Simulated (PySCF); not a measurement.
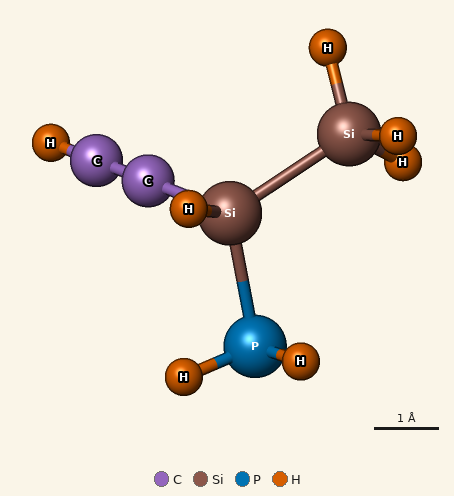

Figure 1. The structure as given in the input (ball-and-stick view, seen at an oblique angle).

Excited-state calculation of C₂H₇PSi₂

- system: C₂H₇PSi₂
- method: TDA PBE0/6-31G, vertical, gas phase, core orbitals frozen in the response (PySCF 2.14.0)

Some settings of this run were made unusual or wrong on purpose. The geometry comes from this level: GFN2-xTB, altered.

### The input
```
{"job": {"kind": "uv", "xc": "PBE0", "basis": "6-31G", "nstates": 3, "ntriplets": 0, "tda": true, "scf": {"max_cycle": 88}}, "charge": 0, "multiplicity": 1}
C     -0.247660     2.842008    -0.004202
C     -0.056372     1.707204    -0.198047
Si     0.239051    -0.050140    -0.440828
Si    -1.496407    -1.316561     0.249293
P      2.027298    -0.465378     0.754812
H     -0.412032     3.836739     0.157055
H      0.550286    -0.155946    -1.837099
H     -2.724019    -0.680248    -0.067224
H     -1.477739    -1.560723     1.647709
H     -1.501424    -2.583142    -0.398698
H      2.882642     0.105446    -0.103934
H      2.217537    -1.679923     0.215917
```

The first line tells a small driver script what to run in PySCF; the rest is the geometry in Å.

Hardware: 1 CPU thread, shared host.

Launch command:
```bash
OMP_NUM_THREADS=1 python <driver script> task.json out
```

### The program's output
```
final grid: 95800 points
cycle   1  E = -999.9833669050  dE =  6.172e-01  |g| = 3.159e-01  |ddm| = 3.355e+00
cycle   2  E = -999.9896074208  dE = -6.241e-03  |g| = 2.939e-01  |ddm| = 1.063e+00
cycle   3  E = -1000.0180973752  dE = -2.849e-02  |g| = 4.493e-02  |ddm| = 5.085e-01
cycle   4  E = -1000.0182958943  dE = -1.985e-04  |g| = 3.494e-02  |ddm| = 6.824e-02
cycle   5  E = -1000.0186161200  dE = -3.202e-04  |g| = 2.417e-03  |ddm| = 3.671e-02
cycle   6  E = -1000.0186185676  dE = -2.448e-06  |g| = 3.589e-04  |ddm| = 6.278e-03
cycle   7  E = -1000.0186186243  dE = -5.677e-08  |g| = 6.714e-05  |ddm| = 9.016e-04
cycle   8  E = -1000.0186186262  dE = -1.854e-09  |g| = 1.174e-05  |ddm| = 1.541e-04
cycle   9  E = -1000.0186186262  dE = -5.389e-11  |g| = 2.763e-06  |ddm| = 3.097e-05
converged SCF energy = -1000.0186186262

Static polarisability (au): isotropic 82.606, principal 63.666 87.736 96.417

Singlet excitations
state   eV       nm        f      main configurations
  1   6.3491    195.3   0.13047   H->L 0.84, H-1->L 0.08
  2   6.5888    188.2   0.03784   H->L+1 0.36, H-1->L 0.21, H-2->L 0.15
  3   6.7010    185.0   0.01059   H->L+1 0.49, H-1->L 0.33
```

### Outcome

| quantity | value |
| --- | --- |
| outcome | converged |
| total energy | −1000.018619 hartree |
| HOMO | −7.24 eV |
| LUMO | 0.06 eV |
| dipole moment | 1.29 D |
| mean polarisability | 82.61 a.u. |
| lowest excitation | 6.35 eV |
| wall time | 3.7 s |
| peak memory | 0.45 GiB |

Some settings of this run were drawn to be unusual or wrong. It converged; results that depend on the unusual settings are not reference values.

Hardware used: one thread of Arm Neoverse V1. The machine was shared with other jobs.
